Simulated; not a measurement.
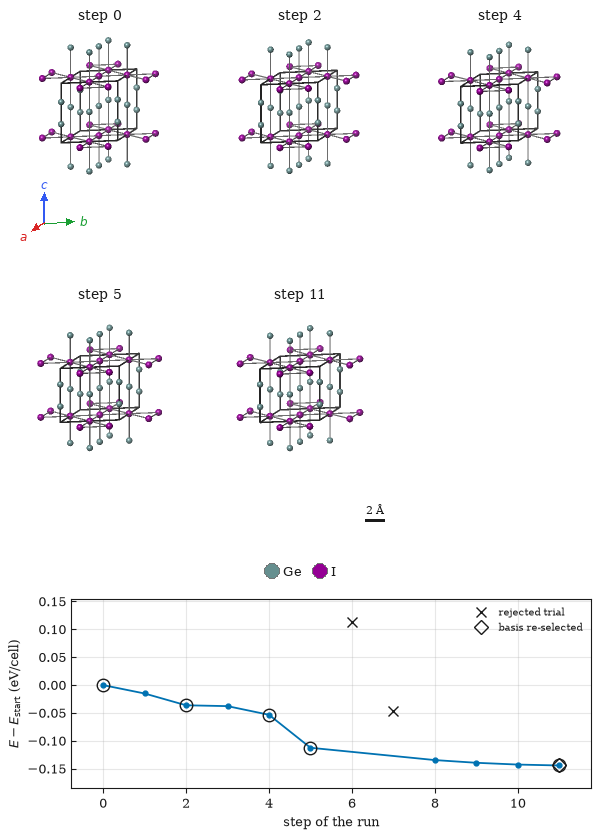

Frames of a relaxation of a crystal of Ge5I3 (a generated structure, set up in P6/mmm) (coarse preliminary run), marked on the history of the run. Style: ball-and-stick. Shown: the cell of the calculation, slightly off an axis.

Level of theory: DFT PBE, scalar-relativistic, plane waves, PAW. (plane-wave cutoff 420 eV; k-point mesh 3 × 3 × 4; occupations gaussian; smearing width 0.1 eV; no spin polarisation; cell and atoms relaxed; force threshold 0.04 eV/Å; at most 70 steps)

Q: What happens along the run?

A: Over 8 accepted moves (11 points after the start) the energy falls by 0.144 eV per cell of the calculation. The largest force component goes from 0.14 to 0.018 eV/Å. Pressure: −0.03 GPa at the start and 0.04 GPa at the end. The line search rejected the trial steps at points 6, 7 of the run, counted from 0. The SCF was repeated once at an unchanged geometry on a basis and grid sized afresh for the cell, which shifted the energy by 1.6 meV per cell of the calculation at most. The largest moves relative to the cell, 0.14 Å, are those of Ge atoms. I stays in place. The drawn cell changes as follows: a = b 6.259 → 6.624 Å (+5.8 %), c 6.638 → 5.977 Å (−10.0 %); the volume changes by +0.8 %. Near-neighbour distances that change, for instance: Ge–I 3.319 → 2.989 Å, I–I 3.129 → 3.312 Å, Ge–Ge 2.480 → 2.513 Å. The space group stays P6/mmm (No. 191). Energy changes below include the shifts from bases selected anew. From step 0 to 2: Ge atoms move most (0.04 Å), volume −0.8 %, energy −36.2 meV per cell of the calculation. From step 2 to 4: Ge atoms move most (0.03 Å), volume −0.5 %, energy −17.1 meV per cell of the calculation. From step 4 to 5: Ge atoms move most (0.04 Å), volume −0.2 %, energy −59.1 meV per cell of the calculation. From step 5 to 11: Ge atoms move most (0.03 Å), volume +2.4 %, energy −31.8 meV per cell of the calculation.

```csv
step,"E − E(0), meV/atom","largest force component, eV/Å","pressure, GPa","volume, Å³/atom",note
0,0.00,0.1424,-0.03,28.150,
1,-1.88,0.0413,-0.01,28.017,
2,-4.52,0.0344,-0.09,27.922,
3,-4.71,0.0270,0.40,27.442,
4,-6.66,0.0023,0.14,27.778,
5,-14.05,0.2326,0.94,27.723,
6,14.20,0.6570,0.45,28.876,rejected
7,-5.87,0.6214,-1.46,29.305,rejected
8,-16.81,0.2338,0.56,28.077,
9,-17.41,0.1675,-0.15,28.448,
10,-17.81,0.0179,0.02,28.388,
11,-18.02,0.0178,0.04,28.388,"same geometry, new basis"
```

Run time: a run of the PBE cell relaxation behind this (8 atoms in its input) took 1.7 min on one thread of Intel Xeon Platinum 8488C (Sapphire Rapids), with a peak memory of 0.63 GiB. Launch command: `dft run input.yaml --threads 1 --pin off --max-ram 2560MiB --backend cpu --events-out ev --progress --plain --runs-dir out`. The host was shared, so the time is rough. The program was a development build.
